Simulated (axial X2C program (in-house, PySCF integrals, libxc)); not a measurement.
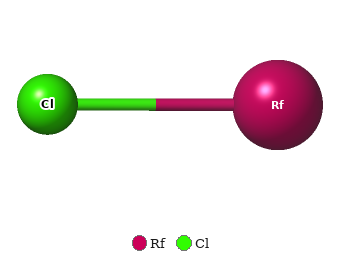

*The molecule at the reference distance of 2.467 Å.*

# RfCl⁻: relativistic diatomic calculation

RfCl⁻, single determinant with Ω = 3. Computed at this level: HF, two-component X2C with atomic mean-field Coulomb and Gaunt terms, Rf dyall-acv3z, Cl dyall-av3z (cores contracted) (axial X2C program (in-house, PySCF integrals, libxc)).

**Key numbers**

- outcome: converged
- bond length rₑ: 2.530 Å
- ωₑ: 252.5 cm⁻¹
- energy at the minimum: −39088.79164 hartree
- depth below the fragments: 1.32 eV
- hardware: 1 thread of Arm Neoverse V1, 24 GiB of memory available, shared host
- wall time: 16 s

**Notes**

Hartree–Fock lacks correlation, so it usually binds too weakly. Limits: 5 of the 10 points asked for were kept.

**Input file**
```
{"zs": [104, 17], "q": -1, "bas": ["dyall-acv3z", "dyall-av3z"], "levels": ["PBE0", "HF", "BLYP"], "cc": true, "r0": 2.56, "thr": -1.0, "nmax": 90, "npts": 10, "nst": 2, "ntry": 6}
```

The line is the task of a batch: nuclear charges, charge, bases, the levels to run, a first guess of the distance and further settings. This report covers HF with spin-orbit coupling. The log is that of the reference distance 2.467 Å.

Launched within a batch (the task file carries these settings):
```bash
python <driver script> task.json out
```

**Output**
```
two-component X2C + atomic mean field  HF
basis functions 293  fitting functions 1323  grid points 5082
iter        total energy     max residual
   1     -39088.730726180     1.54e+00
   2     -39088.786698119     1.03e-02
   3     -39088.788933172     5.55e-03
   4     -39088.789713231     3.11e-03
   5     -39088.790267748     2.86e-03
   6     -39088.790752556     1.16e-03
   7     -39088.790939139     4.76e-04
   8     -39088.791002104     2.91e-04
   9     -39088.791030116     1.98e-04
  10     -39088.791046867     1.76e-04
  11     -39088.791055027     1.69e-04
  12     -39088.791059958     1.33e-04
  13     -39088.791063358     8.30e-05
  14     -39088.791065331     4.36e-05
  15     -39088.791066394     2.18e-05
  16     -39088.791066749     1.18e-05
  17     -39088.791066851     1.02e-05
  18     -39088.791066887     7.98e-06
  19     -39088.791066911     5.19e-06
  20     -39088.791066918     2.65e-06
  21     -39088.791066920     1.17e-06
converged
one-electron -53557.56213345  Coulomb 14771.93540663  exact exchange -634.77990693  xc functional 0.00000000  nuclear repulsion 379.24009279  atomic mean-field constant -47.62452596
correlated 12  virtual 360  natural virtual 90  E(MP2) -0.272141024  MP2 remainder -0.016685144
iter   CCSD correlation   residual
   1     -0.274567292   1.46e-01
   2     -0.283932450   6.72e-02
   3     -0.285067136   3.07e-02
   4     -0.285326292   1.59e-02
   5     -0.285485850   6.77e-03
   6     -0.285514519   3.61e-03
   7     -0.285534142   2.02e-03
   8     -0.285540318   1.00e-03
   9     -0.285533322   5.41e-04
  10     -0.285536252   2.93e-04
  11     -0.285536322   1.52e-04
  12     -0.285537496   7.85e-05
  13     -0.285537693   4.29e-05
  14     -0.285537956   2.37e-05
  15     -0.285538050   1.17e-05
  16     -0.285538091   5.73e-06
  17     -0.285538110   2.94e-06
(T) -0.013180559959185888  T1 0.0343  D1 0.0765  max T2 0.095
```

**The points of the curve**

```
R (Å)    E (hartree)  dipole (D; origin at the first atom, positive when the second is positive)  highest filled (eV)  lowest empty (eV)
2.319  −39088.783341                                                                        1.97                −0.51               2.16
2.393  −39088.788552                                                                        1.20                −0.62               2.16
2.467  −39088.791067                                                                        0.45                −0.73               2.17
2.553  −39088.791571                                                                       −0.40                −0.85               2.17
2.640  −39088.790283                                                                       −1.23                −0.98               2.17
```

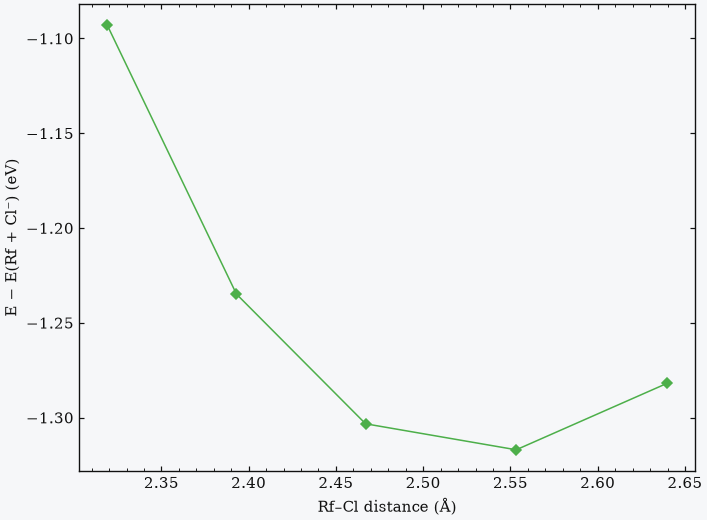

*Energy at 5 bond lengths, for one set of occupations held fixed; the line joins the points.*

A polynomial of degree 3 through 5 points gives rₑ = 2.530 Å, ωₑ = 252.5 cm⁻¹ and Bₑ = 0.08521 cm⁻¹. The minimum lies 1.32 eV below Rf + Cl⁻, each computed as one determinant at the same level.

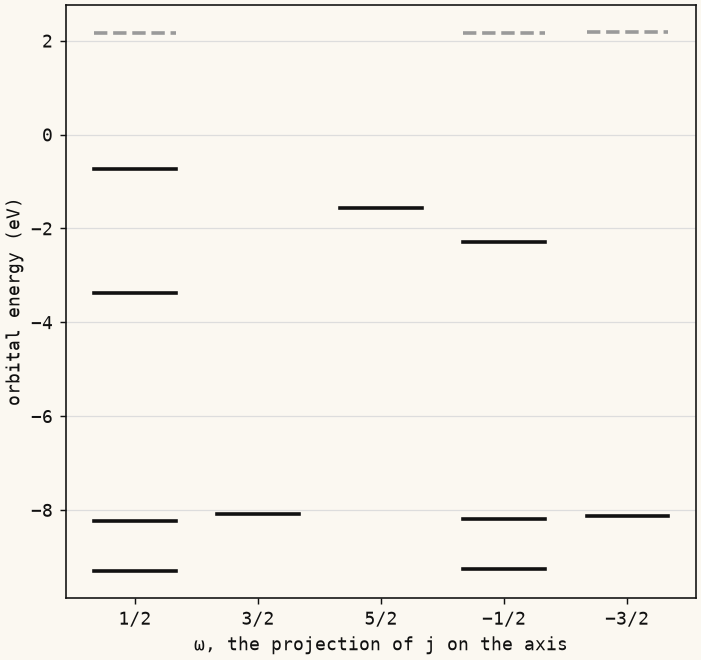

*Orbital energies near the frontier at 2.47 Å, filled (solid) and empty (dashed).*

The highest filled spinor (1/2; 55 % Rf p, 39 % Rf d) lies at −0.73 eV, the lowest empty one (−1/2; 99 % Rf p) at 2.17 eV.
